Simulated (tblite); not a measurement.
# Geometry relaxation of C7H11ClSi (part 1 of 2)

- system: C7H11ClSi
- method: GFN2-xTB geometry optimisation, gas phase (tblite 0.8.0)

It belongs to a series of runs on one base structure; here: H on Si replaced by propynyl.

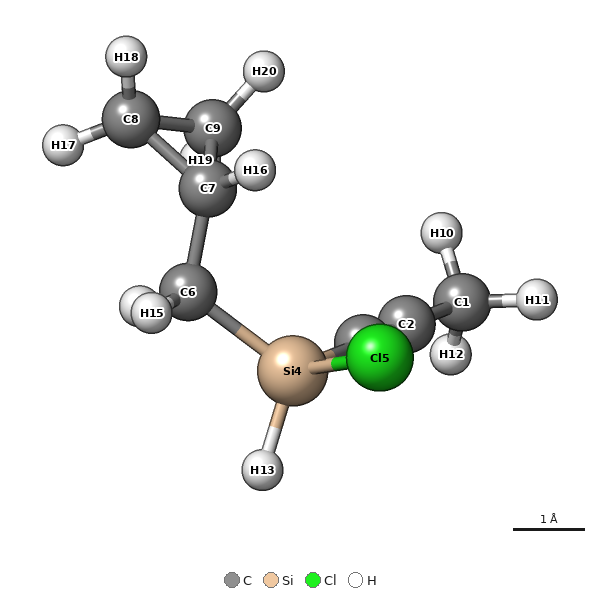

Figure 1. The input geometry (ball-and-stick view, seen at a tilt; atoms are numbered from 1 in the order of the input).

**The input**
```
{"job": {"kind": "relax", "xc": "GFN2-xTB", "basis": "xTB"}, "charge": 0, "multiplicity": 1}
C      3.366800     1.477000     1.126700
C      2.491500     0.409900     0.623700
C      1.796800    -0.481900     0.236600
Si     0.673900    -1.845500    -0.392800
Cl     0.218600    -3.093300     1.197100
C     -0.925100    -1.209400    -1.144600
C     -1.799200    -0.372600    -0.250600
C     -2.812600     0.554200    -0.858000
C     -1.613900     1.115000    -0.156600
H      2.804200     2.423000     1.188700
H      3.733500     1.244600     2.125700
H      4.212800     1.622600     0.466700
H      1.390300    -2.688400    -1.368900
H     -0.653000    -0.641200    -2.045300
H     -1.508700    -2.062000    -1.481700
H     -2.113600    -0.906000     0.660600
H     -2.861200     0.642000    -1.938600
H     -3.784400     0.634100    -0.373900
H     -0.855500     1.597200    -0.756600
H     -1.766300     1.591400     0.813300
```

The first line tells a small driver script what to run in tblite; the rest is the geometry in Å.

Machine: 1 CPU thread, shared host.

Command:
```bash
OMP_NUM_THREADS=1 python <driver script> task.json out
```

**The program's output**
```
step      E/eV     max force
  0    -730.07997    1.988
  1    -730.04603    4.204
  2    -730.13488    0.318
  3    -730.14166    0.181
  4    -730.14756    0.229
  5    -730.14997    0.161
  6    -730.15246    0.146
  7    -730.15453    0.153
  8    -730.15648    0.130
  9    -730.15815    0.084
 10    -730.15935    0.071
 11    -730.16016    0.072
 12    -730.16081    0.071
 13    -730.16144    0.058
 14    -730.16208    0.054
 15    -730.16265    0.057
 16    -730.16312    0.051
 17    -730.16350    0.046
 18    -730.16385    0.040
 19    -730.16415    0.042
 20    -730.16440    0.045
 21    -730.16463    0.047
 22    -730.16488    0.039
 23    -730.16518    0.050
 24    -730.16552    0.050
 25    -730.16586    0.052
 26    -730.16616    0.047
 27    -730.16644    0.039
 28    -730.16674    0.053
 29    -730.16702    0.044
 30    -730.16723    0.034
 31    -730.16738    0.035
 32    -730.16750    0.024
 33    -730.16762    0.023
 34    -730.16773    0.027
 35    -730.16785    0.033
 36    -730.16797    0.028
 37    -730.16809    0.027
 38    -730.16820    0.023
 39    -730.16833    0.035
 40    -730.16847    0.041
 41    -730.16861    0.031
 42    -730.16874    0.024
 43    -730.16885    0.029
 44    -730.16897    0.028
 45    -730.16907    0.026
 46    -730.16916    0.022
 47    -730.16923    0.017
 48    -730.16929    0.022
 49    -730.16934    0.025
 50    -730.16941    0.024
 51    -730.16950    0.032
 52    -730.16963    0.036
 53    -730.16980    0.033
 54    -730.16999    0.038
 55    -730.17017    0.028
 56    -730.17036    0.032
 57    -730.17057    0.032
 58    -730.17077    0.030
 59    -730.17094    0.030
 60    -730.17111    0.030
 61    -730.17133    0.037
 62    -730.17162    0.051
 63    -730.17195    0.047
 64    -730.17220    0.030
 65    -730.17236    0.033
 66    -730.17250    0.034
 67    -730.17267    0.029
 68    -730.17284    0.027
 69    -730.17296    0.024
 70    -730.17306    0.026
 71    -730.17318    0.026
 72    -730.17334    0.033
 73    -730.17351    0.028
 74    -730.17361    0.019
 75    -730.17368    0.018
 76    -730.17375    0.018
 77    -730.17386    0.027
 78    -730.17400    0.027
 79    -730.17411    0.021
 80    -730.17417    0.015
 81    -730.17421    0.016
 82    -730.17427    0.022
 83    -730.17436    0.026
 84    -730.17447    0.028
 85    -730.17456    0.017
 86    -730.17463    0.021
 87    -730.17471    0.022
 88    -730.17480    0.022
 89    -730.17488    0.018
 90    -730.17494    0.017
 91    -730.17499    0.017
 92    -730.17503    0.015
 93    -730.17507    0.014
 94    -730.17510    0.009
```

**Trajectory as extended XYZ (Å, eV, eV/Å), 11 of the 95 frames kept, from step=0 to step=94**
```
20
Properties=species:S:1:pos:R:3:forces:R:3 step=0 energy=-730.07997
C     3.3668    1.4770    1.1267   -0.7580  -0.0660  -0.0730
C     2.4915    0.4099    0.6237    1.2170   1.3900   0.7350
C     1.7968   -0.4819    0.2366   -1.1250  -1.2710  -0.6460
Si    0.6739   -1.8455   -0.3928    0.8760  -0.1990   0.7850
Cl    0.2186   -3.0933    1.1971    0.0930   0.3170  -0.3030
C    -0.9251   -1.2094   -1.1446   -0.0660   0.3560  -0.4670
C    -1.7992   -0.3726   -0.2506   -0.2020   0.0330   0.3190
C    -2.8126    0.5542   -0.8580   -0.3110  -0.0410   0.0300
C    -1.6139    1.1150   -0.1566   -0.1120   0.0390   0.4160
H     2.8042    2.4230    1.1887    0.1230  -0.3440  -0.0800
H     3.7335    1.2446    2.1257   -0.0520  -0.1470  -0.0390
H     4.2128    1.6226    0.4667    0.1020  -0.0600  -0.1610
H     1.3903   -2.6884   -1.3689   -0.0370   0.1460   0.1030
H    -0.6530   -0.6412   -2.0453   -0.2060  -0.0210   0.1540
H    -1.5087   -2.0620   -1.4817   -0.1290  -0.1800  -0.1290
H    -2.1136   -0.9060    0.6606    0.2000   0.3510  -0.3890
H    -2.8612    0.6420   -1.9386    0.0310  -0.0530   0.1800
H    -3.7844    0.6341   -0.3739    0.2360   0.0290  -0.1490
H    -0.8555    1.5972   -0.7566    0.0350  -0.1320   0.0390
H    -1.7663    1.5914    0.8133    0.0840  -0.1470  -0.3240
20
Properties=species:S:1:pos:R:3:forces:R:3 step=9 energy=-730.15815
C     3.3475    1.4690    1.1223   -0.0060  -0.0450  -0.0130
C     2.4969    0.4066    0.6399   -0.0560  -0.0160  -0.0430
C     1.7815   -0.4745    0.2316   -0.0300   0.0090   0.0010
Si    0.6975   -1.8401   -0.3684    0.0010  -0.0640   0.0550
Cl    0.2290   -3.0569    1.1976    0.0090   0.0760  -0.0120
C    -0.9164   -1.2000   -1.1559   -0.0610   0.0250   0.0130
C    -1.7986   -0.3714   -0.2523   -0.0490   0.0110   0.0240
C    -2.8197    0.5506   -0.8520    0.0300   0.0260   0.0080
C    -1.6171    1.1101   -0.1487    0.0160  -0.0030  -0.0290
H     2.7845    2.4012    1.1724    0.0200  -0.0140   0.0170
H     3.7145    1.2141    2.1165    0.0150   0.0500  -0.0070
H     4.1959    1.6001    0.4495   -0.0200   0.0000   0.0290
H     1.4114   -2.6610   -1.3488    0.0570   0.0070  -0.0100
H    -0.6782   -0.6210   -2.0471    0.0250   0.0490  -0.0410
H    -1.4934   -2.0646   -1.4957   -0.0210  -0.0240  -0.0280
H    -2.0926   -0.8799    0.6567    0.0020  -0.0620   0.0400
H    -2.8568    0.6346   -1.9289   -0.0020  -0.0100   0.0250
H    -3.7869    0.6429   -0.3785    0.0480  -0.0090  -0.0090
H    -0.8450    1.5664   -0.7501   -0.0020   0.0100   0.0080
H    -1.7590    1.5845    0.8113    0.0250  -0.0150  -0.0260
20
Properties=species:S:1:pos:R:3:forces:R:3 step=19 energy=-730.16415
C     3.3372    1.4611    1.1195   -0.0100  -0.0030   0.0010
C     2.4778    0.4056    0.6372    0.0010   0.0310   0.0040
C     1.7518   -0.4645    0.2259   -0.0100  -0.0080  -0.0130
Si    0.6895   -1.8455   -0.3755   -0.0010   0.0080   0.0230
Cl    0.2248   -3.0176    1.2214   -0.0050   0.0110  -0.0240
C    -0.9248   -1.2023   -1.1659    0.0280  -0.0060  -0.0170
C    -1.7975   -0.3797   -0.2477   -0.0140  -0.0200  -0.0050
C    -2.8125    0.5483   -0.8447    0.0060   0.0410   0.0040
C    -1.6034    1.1009   -0.1483   -0.0020   0.0010  -0.0050
H     2.7800    2.3966    1.1728    0.0190  -0.0020  -0.0020
H     3.7098    1.2128    2.1132   -0.0090  -0.0010  -0.0070
H     4.1846    1.5869    0.4453   -0.0170   0.0080   0.0060
H     1.4485   -2.6481   -1.3404   -0.0270  -0.0080   0.0220
H    -0.6798   -0.6032   -2.0437    0.0120  -0.0080  -0.0220
H    -1.5052   -2.0579   -1.5250    0.0000   0.0100  -0.0030
H    -2.0860   -0.8954    0.6597   -0.0010  -0.0140   0.0280
H    -2.8536    0.6247   -1.9215   -0.0040   0.0040   0.0050
H    -3.7760    0.6528   -0.3688    0.0100  -0.0120   0.0120
H    -0.8315    1.5547   -0.7514    0.0120  -0.0150  -0.0060
H    -1.7390    1.5804    0.8094    0.0120  -0.0190   0.0000
20
Properties=species:S:1:pos:R:3:forces:R:3 step=28 energy=-730.16674
C     3.3264    1.4671    1.1191   -0.0070   0.0090  -0.0030
C     2.4546    0.4237    0.6324    0.0210   0.0140   0.0080
C     1.7336   -0.4482    0.2159   -0.0080  -0.0060   0.0030
Si    0.6786   -1.8399   -0.3738    0.0300  -0.0120   0.0060
Cl    0.2053   -2.9960    1.2288   -0.0150  -0.0020   0.0150
C    -0.9267   -1.2042   -1.1821    0.0360  -0.0260  -0.0190
C    -1.7942   -0.3894   -0.2539   -0.0120  -0.0210  -0.0070
C    -2.8058    0.5501   -0.8347    0.0020   0.0530  -0.0010
C    -1.5846    1.0873   -0.1468   -0.0050   0.0110  -0.0010
H     2.7864    2.4118    1.1788   -0.0100  -0.0050  -0.0020
H     3.6982    1.2084    2.1106   -0.0120  -0.0040  -0.0110
H     4.1735    1.5854    0.4435   -0.0020   0.0010   0.0020
H     1.4413   -2.6609   -1.3169    0.0040  -0.0140  -0.0100
H    -0.6707   -0.6016   -2.0546   -0.0220   0.0120  -0.0040
H    -1.5082   -2.0536   -1.5515    0.0070  -0.0180   0.0010
H    -2.0777   -0.9097    0.6522   -0.0050  -0.0250   0.0230
H    -2.8584    0.6321   -1.9101   -0.0070   0.0130  -0.0060
H    -3.7620    0.6571   -0.3454   -0.0030   0.0030   0.0060
H    -0.8097    1.5292   -0.7546    0.0000   0.0180  -0.0050
H    -1.7052    1.5619    0.8148    0.0100  -0.0010   0.0060
20
Properties=species:S:1:pos:R:3:forces:R:3 step=38 energy=-730.16820
C     3.3160    1.4737    1.1164   -0.0070   0.0000  -0.0040
C     2.4452    0.4314    0.6262    0.0050  -0.0090  -0.0030
C     1.7265   -0.4450    0.2146    0.0120  -0.0030  -0.0090
Si    0.6791   -1.8428   -0.3747    0.0100   0.0050  -0.0090
Cl    0.1834   -2.9779    1.2367   -0.0050  -0.0080   0.0130
C    -0.9235   -1.2098   -1.1929    0.0030  -0.0060  -0.0140
C    -1.7917   -0.3970   -0.2619   -0.0030   0.0000  -0.0070
C    -2.7994    0.5579   -0.8268   -0.0060   0.0210  -0.0020
C    -1.5702    1.0786   -0.1434    0.0110  -0.0030   0.0120
H     2.7782    2.4193    1.1781   -0.0160  -0.0070   0.0040
H     3.6835    1.2074    2.1073    0.0000   0.0160  -0.0040
H     4.1649    1.5936    0.4433    0.0000  -0.0030   0.0030
H     1.4419   -2.6800   -1.3048   -0.0010   0.0080   0.0080
H    -0.6751   -0.6037   -2.0649    0.0110   0.0020  -0.0080
H    -1.4975   -2.0638   -1.5631   -0.0200  -0.0050   0.0080
H    -2.0769   -0.9238    0.6411    0.0050   0.0050   0.0030
H    -2.8634    0.6560   -1.8999    0.0090  -0.0010  -0.0170
H    -3.7498    0.6674   -0.3275   -0.0180  -0.0080   0.0110
H    -0.8002    1.5233   -0.7556    0.0140  -0.0040   0.0030
H    -1.6762    1.5456    0.8233   -0.0030   0.0020   0.0140
20
Properties=species:S:1:pos:R:3:forces:R:3 step=47 energy=-730.16923
C     3.3033    1.4789    1.1128   -0.0060  -0.0030  -0.0020
C     2.4460    0.4265    0.6203   -0.0060  -0.0060   0.0000
C     1.7330   -0.4522    0.2037   -0.0040   0.0030   0.0020
Si    0.6768   -1.8472   -0.3770    0.0080   0.0030  -0.0090
Cl    0.1641   -2.9621    1.2445    0.0040  -0.0060   0.0010
C    -0.9240   -1.2152   -1.2028    0.0020  -0.0050  -0.0070
C    -1.7885   -0.3991   -0.2708    0.0110  -0.0020   0.0100
C    -2.7915    0.5696   -0.8208    0.0030  -0.0060  -0.0040
C    -1.5561    1.0731   -0.1352    0.0090  -0.0010   0.0070
H     2.7506    2.4162    1.1716    0.0000  -0.0010  -0.0070
H     3.6704    1.2213    2.1061   -0.0040   0.0010  -0.0020
H     4.1541    1.6071    0.4438   -0.0070   0.0090   0.0000
H     1.4470   -2.6927   -1.2930   -0.0150  -0.0030   0.0010
H    -0.6740   -0.6163   -2.0793    0.0030   0.0160   0.0020
H    -1.5031   -2.0689   -1.5660   -0.0040  -0.0110   0.0010
H    -2.0758   -0.9310    0.6284   -0.0050   0.0000   0.0100
H    -2.8594    0.6824   -1.8923    0.0110  -0.0010  -0.0130
H    -3.7399    0.6733   -0.3155   -0.0030   0.0080   0.0000
H    -0.7844    1.5183   -0.7450    0.0090   0.0020   0.0000
H    -1.6539    1.5288    0.8380   -0.0060   0.0030   0.0090
```

The GFN2-xTB geometry optimisation behind this (20 atoms in its input) needed 0.77 s of wall time on one thread of Arm Neoverse V2, with a peak memory of 0.18 GiB. The machine was shared, so the time is rough.
